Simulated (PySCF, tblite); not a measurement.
# CH6AsB: dynamics, then NMR shifts and electronic excitations on frames, part 2 of 2

tblite 0.8.0 and PySCF 2.14.0. Atoms count from 0.

## (9) Shielding tensors: 800 fs, PBE0/pcSseg-1

The job: settings as JSON, then the geometry in Å.

```
{"job": {"kind": "nmr", "xc": "PBE0", "basis": "pcSseg-1", "pop": false}, "charge": 0, "multiplicity": 1}
B      0.402500     0.697300    -0.150800
As    -0.743400    -0.108300     1.204000
C     -2.301900    -0.379600    -0.059900
H      1.101600     1.574200     0.189000
H      0.573500     0.322300    -1.251900
H     -1.262300     1.201800     1.699600
H     -2.109800     0.200900    -0.975600
H     -3.280400     0.004700     0.245900
H     -2.509000    -1.407900    -0.398900
```

Level: GIAO PBE0/pcSseg-1 NMR shielding, non-relativistic, gas phase.

What it wrote:

```text
coarse grid: 32528 points
cycle   1  E = -2301.7573813114  dE = -8.662e-01  |g| = 7.091e-01  |ddm| = 2.597e+00
cycle   2  E = -2301.7508461002  dE =  6.535e-03  |g| = 5.656e-01  |ddm| = 5.523e-01
cycle   3  E = -2301.7840992320  dE = -3.325e-02  |g| = 1.251e-01  |ddm| = 4.274e-01
cycle   4  E = -2301.7874652518  dE = -3.366e-03  |g| = 2.864e-02  |ddm| = 1.369e-01
cycle   5  E = -2301.7876873051  dE = -2.221e-04  |g| = 4.331e-03  |ddm| = 2.467e-02
cycle   6  E = -2301.7876912204  dE = -3.915e-06  |g| = 1.137e-03  |ddm| = 6.538e-03
final grid: 67728 points
cycle   7  E = -2301.7876913850  dE =  1.444e-07  |g| = 1.483e-03  |ddm| = 3.627e-03
cycle   8  E = -2301.7876910252  dE =  3.598e-07  |g| = 1.991e-03  |ddm| = 4.112e-03
cycle   9  E = -2301.7876920458  dE = -1.021e-06  |g| = 9.404e-05  |ddm| = 2.144e-03
cycle  10  E = -2301.7876920486  dE = -2.763e-09  |g| = 1.076e-05  |ddm| = 1.345e-04
cycle  11  E = -2301.7876920486  dE = -5.366e-11  |g| = 3.939e-06  |ddm| = 1.159e-05
converged SCF energy = -2301.7876920486

GIAO shielding tensors (ppm)
atom      isotropic    diamagn.    paramagn.     s11        s22        s33       span
  0 B       -8.779     193.309    -202.088   -131.512    -29.607    134.783    266.296
  1 As    1637.606    2876.831   -1239.225   1479.376   1627.781   1805.659    326.283
  2 C      186.246     245.806     -59.561    163.280    195.624    199.832     36.552
  3 H       21.835      29.918      -8.083     10.320     26.864     28.321     18.001
  4 H       21.759      29.829      -8.070     10.256     26.765     28.255     18.000
  5 H       27.941      29.756      -1.815     19.893     24.693     39.236     19.343
  6 H       29.736      30.072      -0.336     23.205     28.224     37.778     14.573
  7 H       31.057      27.755       3.302     25.175     27.968     40.029     14.855
  8 H       30.368      28.450       1.918     25.583     26.995     38.527     12.944
```

Run time: 9.5 s. Hardware: 1 thread of Arm Neoverse N1, shared host; peak memory 0.48 GiB.

In short: δ C2 0.7, B0 108.8, As1 351, H4 9.96, H3 9.88 ppm.

## (10) Ultraviolet spectrum: 800 fs, PBE0/def2-SVPD

Settings changed since step 9:

```diff
@@ -1,2 +1,2 @@
-{"job": {"kind": "nmr", "xc": "PBE0", "basis": "pcSseg-1", "pop": false}, "charge": 0, "multiplicity": 1}
+{"job": {"kind": "uv", "xc": "PBE0", "basis": "def2-SVPD", "nstates": 5, "ntriplets": 0}, "charge": 0, "multiplicity": 1}
 B      0.402500     0.697300    -0.150800
```

Method: TDDFT PBE0/def2-SVPD, vertical, gas phase, core orbitals frozen in the response.

What it wrote:

```text
coarse grid: 32528 points
cycle   1  E = -2301.6950925284  dE = -7.878e-01  |g| = 2.776e-01  |ddm| = 3.469e+00
cycle   2  E = -2301.6914248700  dE =  3.668e-03  |g| = 2.966e-01  |ddm| = 6.570e-01
cycle   3  E = -2301.7116437456  dE = -2.022e-02  |g| = 4.208e-02  |ddm| = 3.321e-01
cycle   4  E = -2301.7121963667  dE = -5.526e-04  |g| = 9.381e-03  |ddm| = 6.494e-02
cycle   5  E = -2301.7122223417  dE = -2.597e-05  |g| = 2.883e-03  |ddm| = 1.667e-02
cycle   6  E = -2301.7122252059  dE = -2.864e-06  |g| = 6.591e-04  |ddm| = 5.455e-03
final grid: 67728 points
cycle   7  E = -2301.7122139731  dE =  2.400e-08  |g| = 8.195e-04  |ddm| = 4.434e-03
cycle   8  E = -2301.7122138334  dE =  1.397e-07  |g| = 1.068e-03  |ddm| = 3.107e-03
cycle   9  E = -2301.7122142214  dE = -3.880e-07  |g| = 4.861e-05  |ddm| = 1.718e-03
cycle  10  E = -2301.7122142219  dE = -5.434e-10  |g| = 6.361e-06  |ddm| = 7.589e-05
converged SCF energy = -2301.7122142219

Static polarisability (au): isotropic 61.032, principal 50.731 61.549 70.815

Singlet excitations
state   eV       nm        f      main configurations
  1   4.2050    294.8   0.03996   H->L 0.93
  2   5.4692    226.7   0.02898   H-1->L 0.89
  3   5.8453    212.1   0.02383   H-2->L 0.84
  4   6.2296    199.0   0.02630   H->L+1 0.95
  5   6.8313    181.5   0.07445   H->L+2 0.83, H-3->L 0.11
```

It took 11 s on 1 thread of Arm Neoverse N1, shared host; peak memory 0.55 GiB.

In short: HOMO -7.27 eV, LUMO -1.89 eV; lowest singlet 4.21 eV.

## (11) NMR shieldings: 1000 fs, PBE0/pcSseg-1

The job: settings as JSON, then the geometry in Å.

```
{"job": {"kind": "nmr", "xc": "PBE0", "basis": "pcSseg-1", "pop": false}, "charge": 0, "multiplicity": 1}
B      0.145900     1.481500     0.336900
As    -0.803000    -0.105500     1.099800
C     -2.031700    -0.362300    -0.354500
H      0.604700     2.316200     1.106900
H      0.112400     1.694800    -0.805200
H     -1.824300     0.692000     1.960700
H     -2.319800     0.604500    -0.740300
H     -2.981500    -0.785700    -0.038300
H     -1.566200    -0.958200    -1.140100
```

Method: GIAO PBE0/pcSseg-1 NMR shielding, non-relativistic, gas phase.

What it wrote:

```text
coarse grid: 32528 points
cycle   1  E = -2301.7582351434  dE = -8.439e-01  |g| = 7.108e-01  |ddm| = 2.613e+00
cycle   2  E = -2301.7540486961  dE =  4.186e-03  |g| = 5.541e-01  |ddm| = 5.443e-01
cycle   3  E = -2301.7875237326  dE = -3.348e-02  |g| = 1.163e-01  |ddm| = 4.008e-01
cycle   4  E = -2301.7904386444  dE = -2.915e-03  |g| = 2.430e-02  |ddm| = 1.248e-01
cycle   5  E = -2301.7905912334  dE = -1.526e-04  |g| = 3.539e-03  |ddm| = 2.173e-02
cycle   6  E = -2301.7905934379  dE = -2.205e-06  |g| = 1.064e-03  |ddm| = 5.246e-03
final grid: 67728 points
cycle   7  E = -2301.7905791477  dE =  6.572e-08  |g| = 1.412e-03  |ddm| = 3.375e-03
cycle   8  E = -2301.7905788868  dE =  2.610e-07  |g| = 1.890e-03  |ddm| = 3.774e-03
cycle   9  E = -2301.7905796446  dE = -7.578e-07  |g| = 7.602e-05  |ddm| = 1.918e-03
cycle  10  E = -2301.7905796467  dE = -2.141e-09  |g| = 1.174e-05  |ddm| = 1.386e-04
cycle  11  E = -2301.7905796468  dE = -5.093e-11  |g| = 3.544e-06  |ddm| = 1.412e-05
converged SCF energy = -2301.7905796468

GIAO shielding tensors (ppm)
atom      isotropic    diamagn.    paramagn.     s11        s22        s33       span
  0 B      -17.147     192.282    -209.428   -150.407    -29.169    128.134    278.541
  1 As    1555.368    2876.616   -1321.248   1371.210   1576.208   1718.684    347.474
  2 C      187.746     248.106     -60.360    169.524    193.021    200.694     31.170
  3 H       21.105      28.325      -7.220      9.752     26.180     27.383     17.631
  4 H       21.006      29.937      -8.931      6.927     27.068     29.022     22.095
  5 H       27.096      28.539      -1.443     19.798     24.247     37.243     17.445
  6 H       29.916      30.289      -0.373     23.649     28.194     37.906     14.256
  7 H       31.041      28.546       2.495     25.068     28.275     39.780     14.712
  8 H       30.518      29.780       0.737     25.521     27.310     38.721     13.200
```

Wall time 9.6 s (1 thread of Arm Neoverse N1, shared host); peak memory 0.47 GiB.

Key values: δ C2 -0.8, B0 117.2, As1 433, H4 10.71, H3 10.61 ppm.

## (12) TDDFT and polarisability: 1000 fs, PBE0/def2-SVPD

Settings changed since step 11:

```diff
@@ -1,2 +1,2 @@
-{"job": {"kind": "nmr", "xc": "PBE0", "basis": "pcSseg-1", "pop": false}, "charge": 0, "multiplicity": 1}
+{"job": {"kind": "uv", "xc": "PBE0", "basis": "def2-SVPD", "nstates": 5, "ntriplets": 0}, "charge": 0, "multiplicity": 1}
 B      0.145900     1.481500     0.336900
```

Method: TDDFT PBE0/def2-SVPD, vertical, gas phase, core orbitals frozen in the response.

What it wrote:

```text
coarse grid: 32528 points
cycle   1  E = -2301.6950047085  dE = -7.651e-01  |g| = 2.936e-01  |ddm| = 3.436e+00
cycle   2  E = -2301.6918138007  dE =  3.191e-03  |g| = 3.078e-01  |ddm| = 7.101e-01
cycle   3  E = -2301.7144790689  dE = -2.267e-02  |g| = 3.989e-02  |ddm| = 3.401e-01
cycle   4  E = -2301.7149544607  dE = -4.754e-04  |g| = 7.657e-03  |ddm| = 5.827e-02
cycle   5  E = -2301.7149701387  dE = -1.568e-05  |g| = 2.451e-03  |ddm| = 1.487e-02
cycle   6  E = -2301.7149721957  dE = -2.057e-06  |g| = 6.099e-04  |ddm| = 4.649e-03
final grid: 67728 points
cycle   7  E = -2301.7149568222  dE = -1.355e-08  |g| = 7.638e-04  |ddm| = 5.275e-03
cycle   8  E = -2301.7149567025  dE =  1.197e-07  |g| = 9.822e-04  |ddm| = 2.839e-03
cycle   9  E = -2301.7149570449  dE = -3.424e-07  |g| = 4.740e-05  |ddm| = 1.561e-03
cycle  10  E = -2301.7149570454  dE = -4.798e-10  |g| = 7.474e-06  |ddm| = 7.343e-05
converged SCF energy = -2301.7149570454

Static polarisability (au): isotropic 61.421, principal 51.509 60.668 72.085

Singlet excitations
state   eV       nm        f      main configurations
  1   3.7102    334.2   0.03202   H->L 0.95
  2   5.2756    235.0   0.01686   H-1->L 0.93
  3   5.8690    211.3   0.02911   H-2->L 0.59, H->L+1 0.27, H-3->L 0.08
  4   5.9138    209.7   0.03380   H->L+1 0.70, H-2->L 0.21
  5   6.7040    184.9   0.04506   H->L+2 0.56, H-3->L 0.36
```

Run time: 11 s. Hardware: 1 thread of Arm Neoverse N1, shared host; peak memory 0.55 GiB.

This run: HOMO -6.93 eV, LUMO -2.00 eV; lowest singlet 3.71 eV.

## (13) Comparing the runs: NMR shifts

Shifts (ppm) of some atoms, chosen among heavy atoms and hydrogens apart, with basis size and wall time:

```
  frame    C2    H5    H6     H8    H7     B0  As1  functions   time
 250 fs  11.1  4.22  3.92   2.84  2.16  113.4  441        105  9.2 s
 425 fs  -1.7  5.06  1.64  -0.04  0.49  110.1  418        105  8.6 s
 625 fs   0.7  2.72  1.42   0.78  0.91  112.7  429        105  8.6 s
 800 fs   0.7  3.78  1.98   1.35  0.66  108.8  351        105  9.5 s
1000 fs  -0.8  4.62  1.80   1.20  0.68  117.2  433        105  9.6 s
```

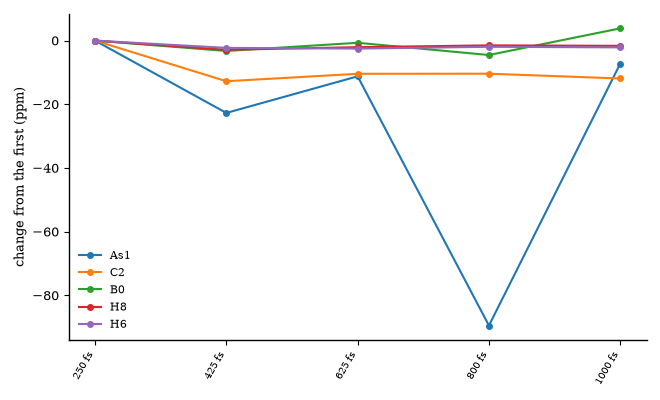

How five of the tabulated atoms move from run to run.

## (14) Side by side: electronic excitations

Excitations and ground-state properties, with basis size and wall time:

| frame | lowest singlet (eV) | brightest (eV) | f | gap (eV) | α (Å³) | μ (D) | functions | time |
| --- | --- | --- | --- | --- | --- | --- | --- | --- |
| 250 fs | 3.95 | 6.67 | 0.080 | 5.09 | 9.37 | 0.94 | 126 | 11 s |
| 425 fs | 3.90 | 6.03 | 0.062 | 5.01 | 9.13 | 0.90 | 126 | 10 s |
| 625 fs | 3.97 | 6.66 | 0.102 | 5.28 | 8.86 | 1.12 | 126 | 11 s |
| 800 fs | 4.21 | 6.83 | 0.074 | 5.37 | 9.04 | 0.88 | 126 | 11 s |
| 1000 fs | 3.71 | 6.70 | 0.045 | 4.93 | 9.10 | 0.96 | 126 | 11 s |

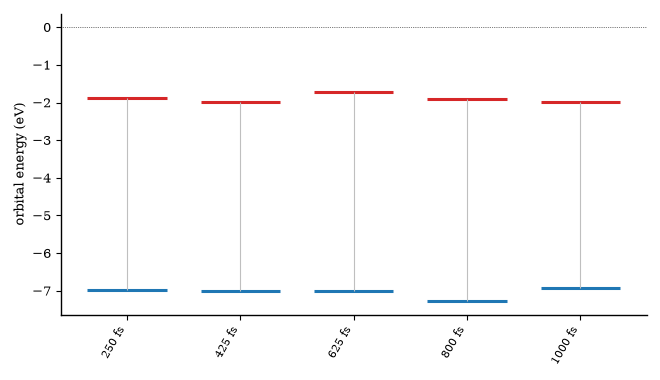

HOMO (blue) and LUMO (red) run by run.

## (15) Results

This closing draws on all 2 parts.

| quantity | value |
| --- | --- |
| thermostat | 300 K |
| mean temperature, second half | 277 K |
| mean potential energy above the minimum | 0.23 eV |
| ¹³C shifts against TMS (PBE0/pcSseg-1, 250 fs) | 11.1 ppm |
| ¹H shifts against TMS (PBE0/pcSseg-1, 250 fs) | 10.49, 10.20, 4.22, 3.92, 2.84, 2.16 ppm |
| ¹¹B shifts against BF3·OEt2 (PBE0/pcSseg-1, 250 fs) | 113.4 ppm |
| ⁷⁵As shifts against AsH3 (PBE0/pcSseg-1, 250 fs) | 441 ppm |
| lowest singlet (PBE0/def2-SVPD, 250 fs) | 3.95 eV (314 nm), f = 0.045 |
| brightest single state of those computed | state 5, 6.67 eV, f = 0.080 |
| range of the shift of As1 | 351 to 441 ppm |
| range of the lowest singlet | 3.71 to 4.21 eV |

What this shows: In the second half the potential energy averages 0.23 eV above the minimum; equipartition over 21 harmonic modes at 300 K would give 0.27 eV. With 9 atoms the temperature swings widely (126 to 371 K). Shifts at one fixed geometry are not the observed spectrum, which averages over the motion. In the first frame run (250 fs): The widest tensor belongs to As1: span 374 ppm, with a paramagnetic part of -1329 ppm. The lowest singlet, at 3.95 eV, is HOMO→LUMO 0.94 and is weak; of the 5 states computed, the strongest absorption comes from state 5 at 6.67 eV (the last computed, so partners may be missing). In ppm, As1 moves most: its shift spreads over 89 ppm, from 351 (800 fs) to 441 (250 fs). The lowest singlet runs from 3.71 eV (1000 fs) to 4.21 eV (800 fs), while the orbital gap spans 4.93 to 5.37 eV. The lowest state need not be the same one in every run. Spin-orbit coupling is left out, which matters for shieldings and couplings at and beside the heavy atoms.
